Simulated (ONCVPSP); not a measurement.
## In: pseudopotential generation

Indium (In, Z = 49), core [Kr] 4d10, reference valence 5s1 (an ion of charge +2), valence charge 3. Level asked for: ONCV potential, PBE, scalar-relativistic, made with ONCVPSP 4.0.1.

### The input
```
# ATOM AND REFERENCE CONFIGURATION
# atsym  z   nc   nv     iexc    psfile
  In 49.00    9    1        4      upf
#
#   n    l    f
    1    0    2.00
    2    0    2.00
    2    1    6.00
    3    0    2.00
    3    1    6.00
    3    2   10.00
    4    0    2.00
    4    1    6.00
    4    2   10.00
    5    0    1.00
#
# PSEUDOPOTENTIAL AND OPTIMIZATION
# lmax
    2
#
#   l,   rc,      ep,       ncon, nbas, qcut
    0    1.25    0.00    4    8    4.40
    1    1.50    0.19    5    8    5.10
    2    1.25    0.35    5    9    8.70
#
# LOCAL POTENTIAL
# lloc, lpopt,  rc(5),   dvloc0
    0    5    1.25    0.00
#
# VANDERBILT-KLEINMAN-BYLANDER PROJECTORs
# l, nproj, debl
    0    0    1.40
    1    1    1.60
    2    2    0.90
#
# MODEL CORE CHARGE
# icmod, fcfact, rcfact
    3    5.25    1.75
#
# LOG DERIVATIVE ANALYSIS
# epsh1, epsh2, depsh
   -2.00    5.00    0.02
#
# OUTPUT GRID
# rlmax, drl
    6.00    0.01
#
# TEST CONFIGURATIONS
# ncnf
    4
# nvcnf
#   n    l    f
    2
    5    0    2.00
    5    1    1.00
#
    1
    5    0    2.00
#
    2
    5    0    2.00
    5    1    0.50
#
    2
    5    0    0.00
    5    1    3.00
#
```

Hardware: 1 CPU thread, shared host.

Run as:
```bash
oncvpsp.x < In.dat > In.out
```

### Log (extracts)
```
ONCVPSP  (Optimized Norm-Conservinng Vanderbilt PSeudopotential)
scalar-relativistic version 4.0.1

#   n    l    f        energy (Ha)
    1    0    2.00    -1.0206244E+03
    2    0    2.00    -1.5338008E+02
    2    1    6.00    -1.3773239E+02
    3    0    2.00    -2.9642801E+01
    3    1    6.00    -2.4518734E+01
    3    2   10.00    -1.6564990E+01
    4    0    2.00    -5.0610677E+00
    4    1    6.00    -3.5349975E+00
    4    2   10.00    -1.3424436E+00
    5    0    1.00    -8.6991953E-01

Reference configufation results
  iterations    23
  all-electron total energy (Ha)   -5.88073196D+03

Begin loop to  construct optimized pseudo wave functions
and semi-local pseudopoentials for all angular momenta

Calculating optimized projector #   1

 for l=   0

    Fraction of norm inside rc  0.059482
    Optimizing pswf for qcut=   4.41 a_B^-1,  ecut=   9.72 Ha
    Residual kinetic energy error=  1.40D+00 Ha
 ERROR pspot:  first pseudo wave function has node,          program will stop
 ERROR pspot: try changing psp parameters for this l
```

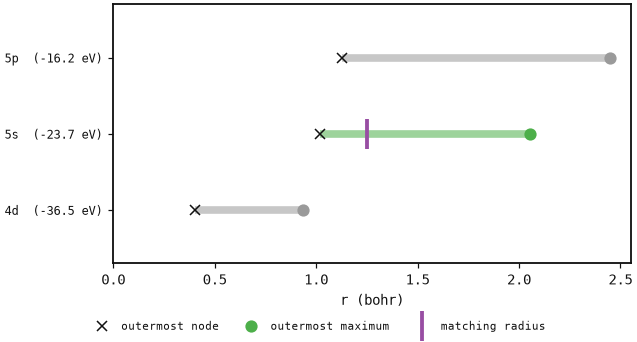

Figure 1. Outer shells of the all-electron reference atom: each bar runs from the outermost node (or the nucleus) to the outermost maximum of u(r); the tick is the radius chosen for the pseudo-wave. Shells without a tick have no pseudo-wave of their own. Levels, nodes and maxima are from ld1.x, scalar-relativistic.

- Radii against the shells: 5s: 1.25 bohr, between node and maximum.

### Outcome

| quantity | value |
| --- | --- |
| outcome | ended with an error |

### What went wrong

The generator stopped with the message “ERROR pspot: first pseudo wave function has node, program will stop”. In words: the optimised pseudo-wave of the first projector has a node, so the radial equation cannot be inverted for a potential. It was at work on the s channel when it stopped.

The ONCVPSP run behind this lasted 0.31 s of wall time on one thread (processor not recorded).
